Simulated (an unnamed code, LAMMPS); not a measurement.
# Molecular dynamics of glassy 75Sc2O3-25SiO2 (mol %) (72 atoms), part 3 of 3

How do the atoms of glassy 75Sc2O3-25SiO2 (mol %) (72 atoms) move, and what local order do they keep?

unnamed code; Kohn-Sham DFT, PBE, PAW (set soft_2), plane waves.

The cell: 24 Sc, 4 Si and 44 O. The quench rate of 5 K/ps is orders of magnitude faster than experiment. The network of bonds at the start is that of the classical potential that made the cell. The Brillouin zone is sampled at Γ only, in a cell whose shortest periodic width is 10 Å.

So far, density (g/cm³): step 4 (distances and neighbours late in the run) 3.41.

**5. Single point at the last frame**

The last frame is solved again with fuller output, to read the electronic structure of a thermally displaced geometry.

Contents of input.yaml:

```yaml
crystal:
  lattice:
    - [9.73579, 0.0, 0.0]
    - [0.0, 9.73579, 0.0]
    - [0.0, 0.0, 9.73579]
  atoms:
    - { symbol: Sc, position: [0.27091, 0.61577, 0.17498] }
    - { symbol: Sc, position: [0.84041, 0.95616, 0.98926] }
    - { symbol: Sc, position: [0.83037, 0.68902, 0.42642] }
    - { symbol: Sc, position: [0.04753, 0.20916, 0.03083] }
    - { symbol: Sc, position: [0.66107, 0.37519, 0.39203] }
    - { symbol: Sc, position: [0.30047, 0.99237, 0.14488] }
    - { symbol: Sc, position: [0.0093, 0.63405, 0.99008] }
    - { symbol: Sc, position: [0.62357, 0.13379, 0.1695] }
    - { symbol: Sc, position: [0.16895, 0.57069, 0.54063] }
    - { symbol: Sc, position: [0.62536, 0.71943, 0.09869] }
    - { symbol: Sc, position: [0.36635, 0.10357, 0.83078] }
    - { symbol: Sc, position: [0.50693, 0.41015, 0.99145] }
    - { symbol: Sc, position: [0.46798, 0.38542, 0.65212] }
    - { symbol: Sc, position: [0.85231, 0.0504, 0.47284] }
    - { symbol: Sc, position: [0.85192, 0.42482, 0.69231] }
    - { symbol: Sc, position: [0.31194, 0.31482, 0.29728] }
    - { symbol: Sc, position: [0.19413, 0.42499, 0.83004] }
    - { symbol: Sc, position: [0.2127, 0.90049, 0.53094] }
    - { symbol: Sc, position: [0.82345, 0.4069, 0.05012] }
    - { symbol: Sc, position: [0.08346, 0.1859, 0.63392] }
    - { symbol: Sc, position: [0.6944, 0.16727, 0.82016] }
    - { symbol: Sc, position: [0.34735, 0.72169, 0.8163] }
    - { symbol: Sc, position: [0.97809, 0.78104, 0.71181] }
    - { symbol: Sc, position: [0.50285, 0.08216, 0.48676] }
    - { symbol: Si, position: [0.99909, 0.35652, 0.35065] }
    - { symbol: Si, position: [0.65612, 0.85576, 0.67686] }
    - { symbol: Si, position: [0.44667, 0.74114, 0.35146] }
    - { symbol: Si, position: [0.03029, 0.87026, 0.24117] }
    - { symbol: O, position: [0.86669, 0.46823, 0.40356] }
    - { symbol: O, position: [0.38125, 0.32312, 0.84894] }
    - { symbol: O, position: [0.44417, 0.32221, 0.45577] }
    - { symbol: O, position: [0.93273, 0.30577, 0.19836] }
    - { symbol: O, position: [0.64996, 0.35646, 0.16968] }
    - { symbol: O, position: [0.81805, 0.62356, 0.0797] }
    - { symbol: O, position: [0.18963, 0.92671, 0.30525] }
    - { symbol: O, position: [0.09912, 0.38596, 0.64116] }
    - { symbol: O, position: [0.28243, 0.05713, 0.62404] }
    - { symbol: O, position: [0.96481, 0.81544, 0.90485] }
    - { symbol: O, position: [0.33193, 0.92236, 0.94546] }
    - { symbol: O, position: [0.69993, 0.38567, 0.86816] }
    - { symbol: O, position: [0.82803, 0.16352, 0.99083] }
    - { symbol: O, position: [0.42129, 0.88391, 0.45516] }
    - { symbol: O, position: [0.68453, 0.17694, 0.41221] }
    - { symbol: O, position: [0.60715, 0.67262, 0.34952] }
    - { symbol: O, position: [0.01352, 0.70019, 0.49457] }
    - { symbol: O, position: [0.7859, 0.75518, 0.639] }
    - { symbol: O, position: [0.01347, 0.42258, 0.96193] }
    - { symbol: O, position: [0.02734, 0.97779, 0.1091] }
    - { symbol: O, position: [0.19525, 0.76908, 0.67058] }
    - { symbol: O, position: [0.67879, 0.91485, 0.11436] }
    - { symbol: O, position: [0.21785, 0.59752, 0.95766] }
    - { symbol: O, position: [0.73393, 0.94852, 0.81448] }
    - { symbol: O, position: [0.51891, 0.13662, 0.69157] }
    - { symbol: O, position: [0.51983, 0.78908, 0.72512] }
    - { symbol: O, position: [0.53381, 0.15038, 0.98774] }
    - { symbol: O, position: [0.86142, 0.21345, 0.66722] }
    - { symbol: O, position: [0.32032, 0.63725, 0.38833] }
    - { symbol: O, position: [0.36699, 0.43643, 0.14904] }
    - { symbol: O, position: [0.99807, 0.57732, 0.78009] }
    - { symbol: O, position: [0.88791, 0.88889, 0.3212] }
    - { symbol: O, position: [0.33157, 0.53887, 0.69242] }
    - { symbol: O, position: [0.67809, 0.95238, 0.54392] }
    - { symbol: O, position: [0.22266, 0.20085, 0.14524] }
    - { symbol: O, position: [0.65944, 0.46477, 0.60211] }
    - { symbol: O, position: [0.14509, 0.20044, 0.84304] }
    - { symbol: O, position: [0.14967, 0.43567, 0.33894] }
    - { symbol: O, position: [0.99274, 0.21664, 0.44689] }
    - { symbol: O, position: [0.01008, 0.97297, 0.58449] }
    - { symbol: O, position: [0.40621, 0.77741, 0.17962] }
    - { symbol: O, position: [0.07184, 0.71041, 0.18593] }
    - { symbol: O, position: [0.49558, 0.60912, 0.9643] }
    - { symbol: O, position: [0.44672, 0.1003, 0.27933] }
kpoints:
  mp_grid: { grid: [1, 1, 1] }
hamiltonian:
  xc: pbe
scf:
  occupations: { method: fixed }
output:
  forces: true
  stress: true
  populations: true
  dos:
    method: { smearing: { sigma: 0.08 } }
    de: 0.1
    projected: { site_lists: { O: [O], Sc: [Sc], Si: [Si] } }
  eigenvalues: true
  write_density: true
  write_potential: true
  volumetric_format: npy
  elf: true
```

Started as:

```sh
$ dft run input.yaml --threads 4 --pin off --max-ram 8192MiB --backend cpu --events-out ev --progress --plain --runs-dir out
```

Numbers of over 12 decimals in the logs are rounded to 6 here.

What it wrote:

```text
[...]
Crystal: 72 atoms, lattice volume = 922.813 Å³
Basis set: ecut = 420 eV, 17941 PW (Γ), exchange–correlation on 144×144×144 points (8 copies of the dense FFT grid, shifted against one another)
Bands: 344, of which v1, the nominal top of the filled ones, is band 272 counted from 1 (271 counted from 0)
Symmetry: 1 space group operations
[...]
k-points: 1
[...]
SCF iter   1: F=—  HF=-78891.445111 eV  |F-HF|=—  |Δ(HF+E_count)|=         —  Δρ=3.02e-3  dr2=1.01e-1  ethr=1.77e-3  ⟨swp⟩=4.0  Hψ=1106  notcnv=0  defer=69
[...]
SCF iter  10: F=-78891.439425 eV  HF=-78891.439425 eV  |F-HF|=2.01e-8  |Δ(HF+E_count)|=   1.36e-7  Δρ=2.65e-6  dr2=6.07e-8  ethr=1.84e-11  ⟨swp⟩=19.0  Hψ=2793  notcnv=0
SCF 1 converged in 10 iterations: F = -78891.439425 eV  dr2 = 6.07e-8
[...]
SCF converged after 10 iterations
Free energy (F): -78891.439425 eV
[...]
Internal energy: -78891.439425 eV  (E = F + TS)
E sigma→0 (E₀):  -78891.439425 eV
Fermi energy:    7.194652 eV
[...]
--- Forces (eV/Å), atoms counted from 1 ---
  atom   1  Sc    -0.76509659    -0.36724737    -1.71912450
  atom   2  Sc     0.46950475    -0.87159271     0.52340016
  atom   3  Sc    -0.41475646     0.37155106     0.57419653
  atom   4  Sc     0.76499618    -0.59233736     0.46903198
  atom   5  Sc    -0.18978546     0.52933927     0.26447062
  atom   6  Sc     0.48355801     0.83530196    -0.37119986
  atom   7  Sc     0.06902320     0.99343970    -1.01809679
  atom   8  Sc    -0.62529720    -0.39844806    -1.06988896
  atom   9  Sc     0.43303100     0.27039352     0.86892087
  atom  10  Sc    -0.27866308    -0.29125636    -0.04837147
  atom  11  Sc    -0.67067420    -0.10893554     0.37897240
  atom  12  Sc     0.07144819    -0.70631129     0.45843493
  atom  13  Sc     1.12853770     0.43038352     0.63125259
  atom  14  Sc    -0.02182598     0.09153958     0.84572382
[...]
atom  71  O      1.12826773     0.83107766     0.37036059
  atom  72  O      0.02745061     0.30383402    -0.93628440
  max |Σ_I F_I| component: 9.89e-5 eV/Å
--- Stress (GPa, compression-positive) ---
       -3.149403       0.843985       1.531715
        0.843985      -3.377163      -3.185652
        1.531716      -3.185652      -2.953808
  P = ⅓ Tr σ = -3.1601 GPa (-31.601 kbar)
--- Band table (eV) ---
[...]
--- Löwdin populations: 72 sites ---
  site symbol       q [e]
     0     Sc      9.7582
     1     Sc      9.8668
     2     Sc      9.6994
[...]
71      O      6.7444
  spilling = 0.004636 (of n_electrons = 544.000000)
```

The job ended after 13 s (4 threads of Arm Neoverse V2, shared host; peak memory 1.2 GiB).

Read from the output:

| Quantity | Value |
| --- | --- |
| free energy | -78891.4394 eV |
| free energy per atom | -1095.7144 eV/atom |
| SCF cycles | 10 |
| pressure | -3.16 GPa |
| r.m.s. force component | 0.9663 eV/Å |
| longest force | 4.13 eV/Å |
| Fermi energy | 7.195 eV |
| gap (highest filled to lowest empty level) | 3.216 eV |
| spilling of the projection | 0.004636 |

Neighbours are counted within 2.88 Å (O-Sc), 2.16 Å (O-Si), the cutoffs taken from the dynamics.

Length of the force by element and coordination:

| element | coordination | atoms | mean length of the force (eV/Å) | spread | least | most |
| --- | --- | --- | --- | --- | --- | --- |
| O | all | 44 | 1.39 | 0.710 | 0.272 | 2.93 |
| O | 2 | 1 | 1.37 | 0 | 1.37 | 1.37 |
| O | 3 | 19 | 1.54 | 0.748 | 0.272 | 2.93 |
| O | 4 | 22 | 1.26 | 0.640 | 0.286 | 2.67 |
| O | 5 | 2 | 1.36 | 0.923 | 0.433 | 2.28 |
| Sc | all | 24 | 1.21 | 0.647 | 0.190 | 2.85 |
| Sc | 5 | 6 | 1.19 | 0.804 | 0.406 | 2.85 |
| Sc | 6 | 15 | 1.25 | 0.632 | 0.190 | 2.74 |
| Sc | 7 | 3 | 1.05 | 0.155 | 0.886 | 1.26 |
| Si | all | 4 | 3.49 | 0.402 | 3.13 | 4.13 |

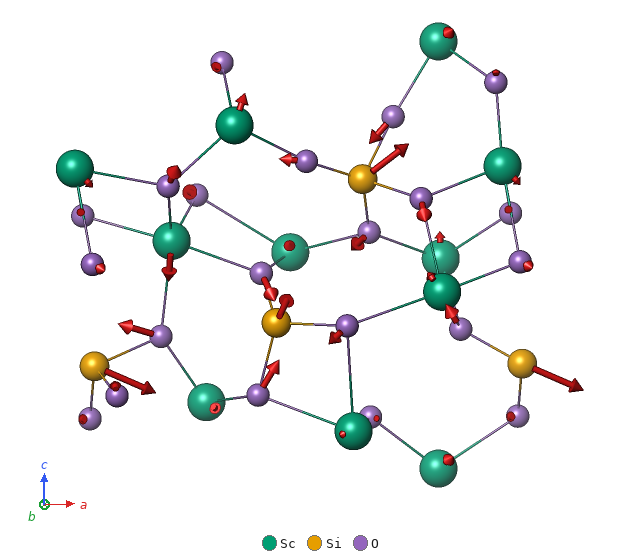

Forces as arrows; the longest in the cell is 4.13 eV/Å. Drawn is a slice 4 Å thick, seen along the normal of the ac plane.

Löwdin charges by element and coordination (they lack the spilled electrons, 0.035 e an atom on average):

| element | coordination | atoms | mean charge (e) | spread | least | most |
| --- | --- | --- | --- | --- | --- | --- |
| O | all | 44 | -0.745 | 0.0347 | -0.831 | -0.658 |
| O | 2 | 1 | -0.765 | 0 | -0.765 | -0.765 |
| O | 3 | 19 | -0.750 | 0.0395 | -0.831 | -0.658 |
| O | 4 | 22 | -0.738 | 0.0314 | -0.806 | -0.672 |
| O | 5 | 2 | -0.751 | 0.0012 | -0.752 | -0.750 |
| Sc | all | 24 | 1.21 | 0.0549 | 1.12 | 1.30 |
| Sc | 5 | 6 | 1.22 | 0.0573 | 1.13 | 1.30 |
| Sc | 6 | 15 | 1.20 | 0.0564 | 1.12 | 1.28 |
| Sc | 7 | 3 | 1.21 | 0.035 | 1.16 | 1.23 |
| Si | all | 4 | 1.58 | 0.0306 | 1.56 | 1.64 |

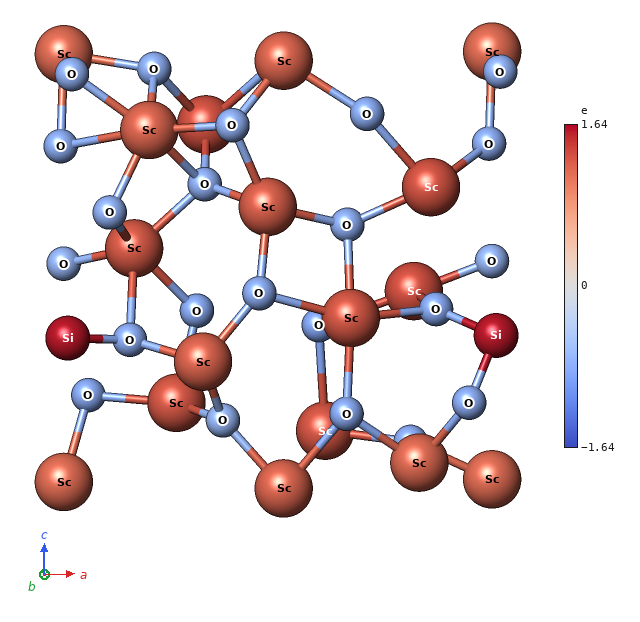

Atoms coloured by Löwdin charge. Drawn is a slice 5 Å thick, seen along the normal of the ac plane.

Density of states as counts of states in windows of 1 eV (from the Fermi level), total and the larger projections:

| from (eV) | to (eV) | total | O p | Sc d | O s |
| --- | --- | --- | --- | --- | --- |
| -18 | -17 | 16.1 | 0.1 | 0.5 | 12.8 |
| -17 | -16 | 32.2 | 0.1 | 2.1 | 26.3 |
| -16 | -15 | 28.2 | 0.1 | 2.0 | 24.3 |
| -15 | -14 | 1.5 | 0.0 | 0.1 | 1.3 |
| -14 | -8 | 0.0 | 0.0 | 0.0 | 0.0 |
| -8 | -7 | 2.0 | 1.3 | 0.1 | 0.2 |
| -7 | -6 | 6.0 | 3.8 | 0.3 | 0.7 |
| -6 | -5 | 6.4 | 4.7 | 0.5 | 0.1 |
| -5 | -4 | 20.9 | 15.6 | 1.9 | 0.5 |
| -4 | -3 | 56.6 | 44.8 | 8.3 | 0.3 |
| -3 | -2 | 68.1 | 55.6 | 9.8 | 0.3 |
| -2 | -1 | 66.9 | 58.1 | 6.8 | 0.3 |
| -1 | 0 | 36.6 | 33.3 | 2.4 | 0.2 |
| 0 | 1 | 0.6 | 0.5 | 0.0 | 0.0 |
| 1 | 3 | 0.0 | 0.0 | 0.0 | 0.0 |
| 3 | 4 | 32.8 | 2.5 | 27.8 | 0.5 |
| 4 | 5 | 69.5 | 5.6 | 59.7 | 1.1 |

The curve was stored every 0.10 eV, coarse against its broadening of 0.08 eV, so these counts are rough.

With fixed occupations the program's Fermi level is the highest filled level; weight inside the gap is the broadening of levels at its edges.

Between -26 and -18 eV lie 28 more states.

The stored curve holds about 370 of the 544 electrons; the rest, give or take the few that broadening carries across the Fermi level, lie in deeper levels below its range.

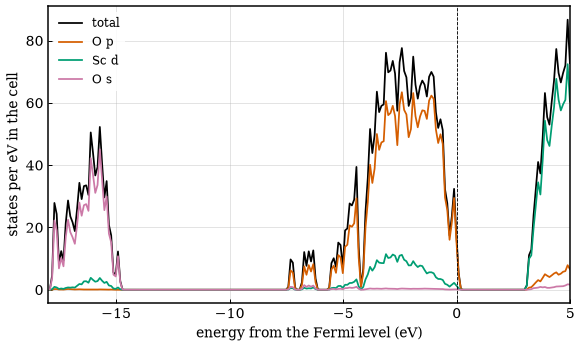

Total and projected density of states, with the broadening of the input.

The levels nearest the highest filled one (over half full), pooled over k-points and spins:

| level less the highest filled one (eV) | occupation |
| --- | --- |
| -0.424 | 2 |
| -0.343 | 2 |
| -0.194 | 2 |
| -0.142 | 2 |
| -0.117 | 2 |
| 0 | 2 |
| 3.22 | 0 |
| 3.37 | 0 |
| 3.44 | 0 |
| 3.50 | 0 |
| 3.57 | 0 |
| 3.59 | 0 |

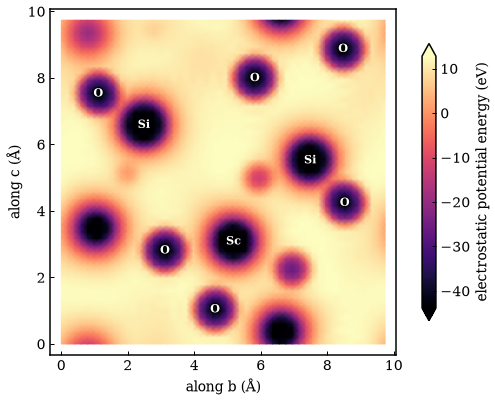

Electrostatic potential energy in the bc plane at fractional x = 0.010, with atoms of Sc and Si and O within 0.2 Å of it. With pseudopotentials it is smooth inside the atoms' cores, unlike the true potential. The map starts off the cell's origin, so that atoms lie inside it.

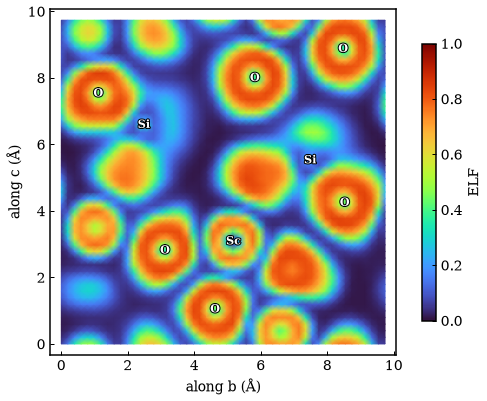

ELF in the bc plane at fractional x = 0.010, with atoms of Sc and Si and O within 0.2 Å of it. It is the smooth field of the valence electrons, not physical close to the nuclei. The map starts off the cell's origin, so that atoms lie inside it.

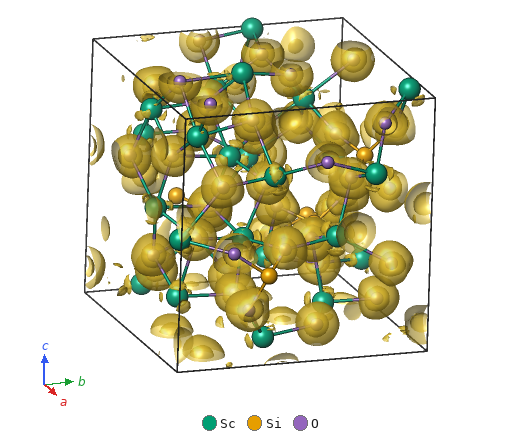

Surface of ELF = 0.78.

Mean Löwdin charges: O -0.74, Sc +1.21, Si +1.58 e (they miss 0.46 % of the electrons, so they add up to more than the cell's charge). The largest share in the top eV of filled states is O p (92 % of the projected weight), and in the lowest eV of empty states Sc d (87 % of the projected weight).

Local excerpt of 8 atoms (numbers count through the whole input) about O34, picked at random; x, y, z are measured from there.

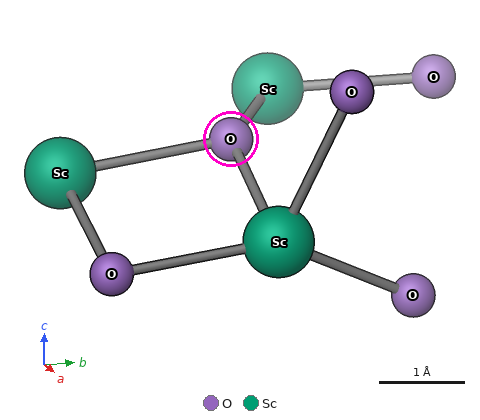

The atoms of the table, within 3.2 Å (arrows a, b, c point along x, y, z); some may hide others; the central atom is ringed.

| atom | x | y | z | distance (Å) | bonds | Löwdin charge (e) | Fx | Fy | Fz (eV/Å) |
| --- | --- | --- | --- | --- | --- | --- | --- | --- | --- |
| O34 | 0.00 | 0.00 | 0.00 | 0.00 | 3 | -0.77 | -1.50 | -0.91 | 0.23 |
| Sc7 | 1.86 | 0.10 | -0.87 | 2.06 | 6 | 1.12 | 0.07 | 0.99 | -1.02 |
| Sc10 | -1.88 | 0.93 | 0.18 | 2.10 | 5 | 1.27 | -0.28 | -0.29 | -0.05 |
| Sc19 | 0.05 | -2.11 | -0.29 | 2.13 | 6 | 1.13 | -1.31 | 0.10 | -0.17 |
| O70 | 2.47 | 0.85 | 1.03 | 2.81 | 3 | -0.78 | -0.06 | 0.69 | 0.55 |
| O38 | 1.43 | 1.87 | -1.70 | 2.90 | 3 | -0.66 | 0.03 | 0.28 | 0.37 |
| O47 | 1.90 | -1.96 | -1.15 | 2.96 | 4 | -0.71 | -0.37 | -2.32 | 1.27 |
| O50 | -1.36 | 2.84 | 0.34 | 3.16 | 3 | -0.73 | 0.17 | 0.20 | -0.06 |

The column of bonds counts only the pairs O-Sc within 2.88 Å, O-Si within 2.16 Å; other neighbours, such as metal atoms beside each other in a compound, aren't counted, and periodic images can show an atom twice.

**6. Another setting: scf.initial_density.chi_scale = 0.0**

Changed here: scf.initial_density.chi_scale = 0.0.

input.yaml, the sections that differ from step 5:

```yaml
scf:
  occupations: { method: fixed }
  initial_density: { chi_scale: 0.0 }
output:
  forces: true
  stress: true
  populations: intrinsic
  dos:
    method: { smearing: { sigma: 0.1 } }
    de: 0.1
    projected: { site_lists: { O: [O], Sc: [Sc], Si: [Si] } }
  eigenvalues: true
# crystal, kpoints, hamiltonian: as in step 5
```

What it wrote:

```text
[...]
Crystal: 72 atoms, lattice volume = 922.813 Å³
Basis set: ecut = 420 eV, 17941 PW (Γ), exchange–correlation on 144×144×144 points (8 copies of the dense FFT grid, shifted against one another)
Bands: 344, of which v1, the nominal top of the filled ones, is band 272 counted from 1 (271 counted from 0)
Symmetry: 1 space group operations
[...]
k-points: 1
[...]
SCF iter   1: F=—  HF=-78984.266661 eV  |F-HF|=—  |Δ(HF+E_count)|=         —  Δρ=1.81e-1  dr2=3.40e2  ethr=3.10e-3  ⟨swp⟩=4.0  Hψ=1109  notcnv=0  defer=66
[...]
SCF iter  15: F=-78891.439425 eV  HF=-78891.439425 eV  |F-HF|=1.76e-9  |Δ(HF+E_count)|=   1.04e-7  Δρ=1.84e-6  dr2=2.91e-8  ethr=1.84e-11  ⟨swp⟩=4.0  Hψ=927  notcnv=0
SCF 1 converged in 15 iterations: F = -78891.439425 eV  dr2 = 2.91e-8
[...]
SCF converged after 15 iterations
Free energy (F): -78891.439425 eV
[...]
Internal energy: -78891.439425 eV  (E = F + TS)
E sigma→0 (E₀):  -78891.439425 eV
Fermi energy:    7.194662 eV
[...]
--- Forces (eV/Å), atoms counted from 1 ---
  atom   1  Sc    -0.76511062    -0.36726283    -1.71913564
  atom   2  Sc     0.46951614    -0.87153920     0.52335611
  atom   3  Sc    -0.41474069     0.37156281     0.57420153
  atom   4  Sc     0.76497120    -0.59235299     0.46899737
  atom   5  Sc    -0.18980337     0.52935747     0.26447309
  atom   6  Sc     0.48354316     0.83525342    -0.37121629
  atom   7  Sc     0.06906123     0.99341346    -1.01807627
  atom   8  Sc    -0.62528896    -0.39843715    -1.06990610
  atom   9  Sc     0.43300149     0.27039708     0.86892206
  atom  10  Sc    -0.27867619    -0.29127369    -0.04840462
  atom  11  Sc    -0.67065967    -0.10894473     0.37898327
  atom  12  Sc     0.07145289    -0.70633364     0.45842963
  atom  13  Sc     1.12856090     0.43038228     0.63124960
  atom  14  Sc    -0.02181669     0.09153346     0.84572159
[...]
atom  71  O      1.12827718     0.83110386     0.37037648
  atom  72  O      0.02746925     0.30382646    -0.93629307
  max |Σ_I F_I| component: 6.90e-5 eV/Å
--- Stress (GPa, compression-positive) ---
       -3.149467       0.843983       1.531692
        0.843982      -3.377161      -3.185663
        1.531693      -3.185663      -2.953873
  P = ⅓ Tr σ = -3.1602 GPa (-31.602 kbar)
--- Band table (eV) ---
[...]
--- intrinsic populations: 72 sites ---
  site symbol       q [e]
     0     Sc      9.7663
     1     Sc      9.8749
     2     Sc      9.7080
[...]
71      O      6.7864
  spilling = 0.000000 (of n_electrons = 544.000000)
```

It took 16 s on 4 threads; peak memory 1.2 GiB.

Geometry and reference: those of the single point at the last frame.

Forces differ from those of the single point at the last frame by 0.017 meV/Å r.m.s., 0.0017 % of their size.

**7. Results**

```json
{
  "mean temperature, second half": "689.4 K",
  "temperature swing, second half": "42.15 K",
  "slope of the conserved energy against time, by least squares": "0.0315 meV/atom/ps",
  "free energy per atom": "-1095.7144 eV/atom",
  "pressure": "-3.16 GPa",
  "r.m.s. force component": "0.9663 eV/Å",
  "gap (highest filled to lowest empty level)": "3.216 eV",
  "wall time of the 3 DFT runs": "17 min"
}
```

In words: Over the second half of 200 fs the temperature averages 689 K with swings of 42 K r.m.s. The conserved energy stays within 0.10 meV/atom, peak to peak. The mean temperature of 689 K lies well off the 900 K of the input: without a thermostat, part of the starting kinetic energy flows into potential energy (about half from a start near a minimum). The count of bonds goes from 150 in the first frame to 157 in the last, by one set of cutoffs: 2 pairs passed out of them and 9 came within. The run spans 0.20 ps, too short for its means to be equilibrium values. With the cutoffs above, 50 % of O atoms have 4, 62 % of Sc atoms have 6 and all Si atoms have 4 bonded neighbours. Between filled and empty levels lie 3.22 eV (at Γ alone); a semilocal functional tends to put such gaps too low. In a disordered cell it changes from sample to sample, and tail or defect levels can set it.

**Limits.** The network of bonds at the start is that of the classical potential that made the cell; in DFT 2 of its 150 bonded pairs passed out of the cutoffs and 9 came within them. The pressure of -3.2 GPa is that of one thermal frame at a volume set beforehand, without the kinetic term.

[Logs are printed without paths, hosts, clocks, repeated set-up lines and the standing remarks that a program may print on its own settings, such as how far it seeks lower states.]

[Hosts, paths, dates, database ids (printed as entryN), source tags and the programs' standing remarks are cut or masked in the printed files.]
